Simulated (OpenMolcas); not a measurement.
**CN− (cyanide), step by step**

Wanted: a single-point energy (UHF/STO-3G), then a single-point energy (CASSCF(6,6)/STO-3G), then the energy (CASPT2(6,6)/STO-3G), then the energy (SC-NEVPT2(6,6)/STO-3G) of CN− (cyanide). 

The results are computed with OpenMolcas 26.06.

2 further runs of the same task are left out: 1 for a known fault of the program, 1 that didn't finish.

**1. Starting point**

The species is CN− (2 atoms), meant as a singlet with charge -1. SMILES: `[C-]#N`. The C1–N2 distance was set to 2.047 Å, away from the relaxed value.

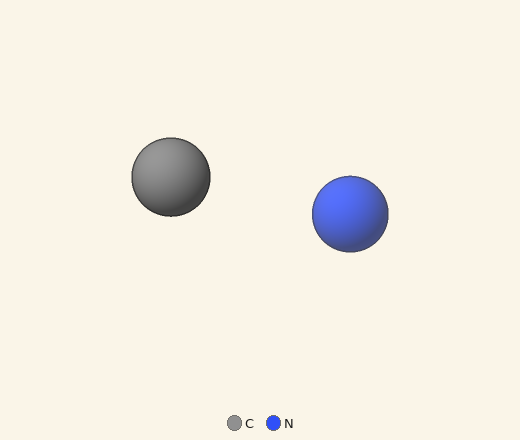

The structure, seen from a chosen angle (carbon grey, nitrogen blue).

**2. The energy at UHF/STO-3G (run 1)**

Contents of step1.inp:

```
&GATEWAY
BasLib=$CurrDir
BasisSet
C.STO-3G....
C1 1.249269 -0.404256 0.643260 angstrom
End of Basis
BasisSet
N.STO-3G....
N2 -0.499700 0.161700 -0.257300 angstrom
End of Basis
&SEWARD
&SCF
UHF
Charge=-1
Scramble=0.25
PrOrbitals=1 1
```

The basis set STO-3G is read from a file made from the Basis Set Exchange's data (not shown).

Launch:

```
$ export MOLCAS_MEM=1860
$ pymolcas step1.inp > step1.log
```

Output:

```text
--- Start Module: gateway ---
[...]
--- Stop Module: gateway /rc=_RC_ALL_IS_WELL_ ---
--- Start Module: seward ---
[...]
      Basis functions           10
--- Stop Module: seward /rc=_RC_ALL_IS_WELL_ ---
--- Start Module: scf ---
[...]
       Convergence after  63 Iterations
[...]
::    Total SCF energy                                -90.7414230803
[...]
      Total spin, S                                     1.1151795809
[...]
      Total electronic charge=   14.000000
      Total            charge=   -1.000000
[...]
      Dipole Moment (debye):
      Origin of the operator (angstrom)=    0.3074   -0.0995    0.1583
                   X= -1.7806E+00               Y=  5.7618E-01               Z= -9.1686E-01           Total=  2.0840E+00
      Center of Charge (angstrom)
[...]
--- Stop Module: scf /rc=_RC_ALL_IS_WELL_ ---
[...]
```

Wall time 2.6 s (1 thread of Arm Neoverse V1, shared host); peak memory 0.37 GiB.

**3. The energy at CASSCF(6,6)/STO-3G (run 2)**

Contents of step2.inp:

```
>>> EXPORT MOLCAS_PRINT=2

&GATEWAY
  BasLib
  $CurrDir
  BasisSet
  C.STO-3G....
  C1 1.249269 -0.404256 0.643260 angstrom
  End of Basis
  BasisSet
  N.STO-3G....
  N2 -0.499700 0.161700 -0.257300 angstrom
  End of Basis

&SEWARD

&RASSCF
  FileOrb
  $CurrDir/step1.UnaOrb
  Spin
  1
  Nactel
  6 0 0
  Inactive
  4
  Ras2
  6
  OrbListing
  Nothing
```

The basis set STO-3G is read from a file made from the Basis Set Exchange's data (not shown).

Launch:

```
$ export MOLCAS_MEM=1860
$ pymolcas step2.inp > step2.log
```

Output:

```text
--- Start Module: gateway ---
[...]
--- Stop Module: gateway /rc=_RC_ALL_IS_WELL_ ---
--- Start Module: seward ---
[...]
      Basis functions           10
--- Stop Module: seward /rc=_RC_ALL_IS_WELL_ ---
--- Start Module: rasscf ---
[...]
      Number of active orbitals                  6
[...]
      Spin quantum number                      0.0
[...]
      Active orbitals                            6
[...]
      Number of CSFs                           175
[...]
      Number of root(s) required                 1
[...]
      Convergence after  7 iterations
[...]
      printout of CI-coefficients larger than  0.05 for root  1
      energy=     -90.781638
      conf/sym  111111     Coeff  Weight
             1  222000  -0.64336 0.41391
            11  220200   0.36208 0.13110
            18  2udud0  -0.34832 0.12132
            26  u2du0d  -0.16626 0.02764
            31  202020   0.36208 0.13110
            39  ud20ud   0.16626 0.02764
[...]
      Natural orbitals and occupation numbers for root  1
      sym 1:   1.828698   1.390431   1.390431   0.609467   0.609467   0.171506
      ************************************************************************************************************************
      *                                                    Final results                                                     *
[...]
::    RASSCF root number  1 Total energy:    -90.78163759
[...]
      Total electronic charge=   14.000000
      Total            charge=   -1.000000
[...]
      Dipole Moment (debye):
      Origin of the operator (angstrom)=    0.3074   -0.0995    0.1583
                   X= -1.5289E+00               Y=  4.9473E-01               Z= -7.8723E-01           Total=  1.7894E+00
      Center of Charge (angstrom)
[...]
--- Stop Module: rasscf /rc=_RC_ALL_IS_WELL_ ---
[...]
```

Run time: 1.8 s. Hardware: 1 thread of Arm Neoverse V1, shared host; peak memory 0.37 GiB.

**4. The energy at CASPT2(6,6)/STO-3G (run 3)**

Contents of step3.inp:

```
&GATEWAY
 BasLib=$CurrDir
 BasisSet
 C.STO-3G....
 C1 1.249269 -0.404256 0.643260 angstrom
 End of Basis
 BasisSet
 N.STO-3G....
 N2 -0.499700 0.161700 -0.257300 angstrom
 End of Basis

&SEWARD

&RASSCF
 FileOrb=$CurrDir/step2.RasOrb
 Spin=1
 Nactel=6 0 0
 Inactive=4
 Ras2=6
 OrbListing=Nothing

&CASPT2
 Imaginary=0.1
 Frozen=2
```

The basis set STO-3G is read from a file made from the Basis Set Exchange's data (not shown).

Launch:

```
$ export MOLCAS_MEM=1860
$ pymolcas step3.inp > step3.log
```

Output:

```text
--- Start Module: gateway ---
[...]
--- Stop Module: gateway /rc=_RC_ALL_IS_WELL_ ---
[...]
      Basis functions           10
[...]
--- Start Module: rasscf ---
[...]
      Number of active orbitals                  6
[...]
      Spin quantum number                      0.0
[...]
      Active orbitals                            6
[...]
      Number of CSFs                           175
[...]
      Number of root(s) required                 1
[...]
      Convergence after  4 iterations
[...]
      printout of CI-coefficients larger than  0.05 for root  1
      energy=     -90.781638
      conf/sym  111111     Coeff  Weight
             1  222000  -0.64336 0.41391
            11  220200   0.36208 0.13110
            18  2udud0  -0.34832 0.12132
            26  u2du0d  -0.16626 0.02764
            31  202020   0.36208 0.13110
            39  ud20ud   0.16626 0.02764
[...]
      Natural orbitals and occupation numbers for root  1
      sym 1:   1.828698   1.390430   1.390430   0.609468   0.609468   0.171506
      ************************************************************************************************************************
      *                                                    Final results                                                     *
[...]
::    RASSCF root number  1 Total energy:    -90.78163759
[...]
      Total electronic charge=   14.000000
      Total            charge=   -1.000000
[...]
      Dipole Moment (debye):
      Origin of the operator (angstrom)=    0.3074   -0.0995    0.1583
                   X= -1.5288E+00               Y=  4.9473E-01               Z= -7.8722E-01           Total=  1.7894E+00
      Center of Charge (angstrom)
[...]
      E2 (Variational):          -0.0057029428
      Total energy:             -90.7873405296
[...]
      Reference weight:           0.99603
[...]
::    CASPT2 Root  1     Total energy:    -90.78734053
[...]
```

Wall time 1.8 s (1 thread of Arm Neoverse V1, shared host); peak memory 0.37 GiB.

**5. The energy at SC-NEVPT2(6,6)/STO-3G (run 4)**

Contents of step4.inp:

```
* CN NEVPT2
&GATEWAY
BasLib=$CurrDir
BasisSet
C.STO-3G....
C1 1.249269 -0.404256 0.643260 angstrom
End of Basis
BasisSet
N.STO-3G....
N2 -0.499700 0.161700 -0.257300 angstrom
End of Basis
&SEWARD
&RASSCF
FileOrb=$CurrDir/step2.RasOrb
Spin=1
Nactel=6 0 0
Inactive=4
Ras2=6
OrbListing=Nothing
&CASPT2
SC-NEVPT2
Frozen=2
```

The basis set STO-3G is read from a file made from the Basis Set Exchange's data (not shown).

Launch:

```
$ export MOLCAS_MEM=1860
$ pymolcas step4.inp > step4.log
```

Output:

```text
--- Start Module: gateway ---
[...]
      Basis functions           10
[...]
--- Start Module: rasscf ---
[...]
      Number of active orbitals                  6
[...]
      Spin quantum number                      0.0
[...]
      Active orbitals                            6
[...]
      Number of CSFs                           175
[...]
      Number of root(s) required                 1
[...]
      Convergence after  4 iterations
[...]
      printout of CI-coefficients larger than  0.05 for root  1
      energy=     -90.781638
      conf/sym  111111     Coeff  Weight
             1  222000  -0.64336 0.41391
            11  220200   0.36208 0.13110
            18  2udud0  -0.34832 0.12132
            26  u2du0d  -0.16626 0.02764
            31  202020   0.36208 0.13110
            39  ud20ud   0.16626 0.02764
[...]
      Natural orbitals and occupation numbers for root  1
      sym 1:   1.828698   1.390430   1.390430   0.609468   0.609468   0.171506
      ************************************************************************************************************************
      *                                                    Final results                                                     *
[...]
::    RASSCF root number  1 Total energy:    -90.78163759
[...]
      Total electronic charge=   14.000000
      Total            charge=   -1.000000
[...]
      Dipole Moment (debye):
      Origin of the operator (angstrom)=    0.3074   -0.0995    0.1583
                   X= -1.5288E+00               Y=  4.9473E-01               Z= -7.8722E-01           Total=  1.7894E+00
      Center of Charge (angstrom)
[...]
      E2 (Variational):          -0.0041721595
[...]
      E2 (Variational):          -0.0041156005
      Total energy:             -90.7857531873
[...]
      Reference weight:           0.99798
[...]
::    SC-NEVPT2 Root  1     Total energy:    -90.78575319
[...]
```

Wall time 1.8 s (1 thread of Arm Neoverse V1, shared host); peak memory 0.37 GiB.

**6. Summary of results**

| quantity | value |
| --- | --- |
| run 1, UHF/STO-3G: total energy | -90.74142 Eh |
| run 1, UHF/STO-3G: HOMO energy | 4.36 eV |
| run 1, UHF/STO-3G: LUMO energy | 19.78 eV |
| run 1, UHF/STO-3G: HOMO–LUMO gap (to an unbound level, set by the basis) | 15.42 eV |
| run 1, UHF/STO-3G: ⟨S²⟩ | 2.359 |
| run 2, CASSCF(6,6)/STO-3G: total energy | -90.78164 Eh |
| run 3, CASPT2(6,6)/STO-3G: total energy | -90.78734 Eh |
| run 4, SC-NEVPT2(6,6)/STO-3G: total energy | -90.78575 Eh |

⟨S²⟩ (run 1, UHF/STO-3G) is 2.36 where a pure singlet has 0.00: the reference is spin-contaminated. The HOMO (run 1, UHF/STO-3G) lies at positive energy, 4.36 eV: the electron is unbound at this level or held by a compact basis; values depend on the basis.
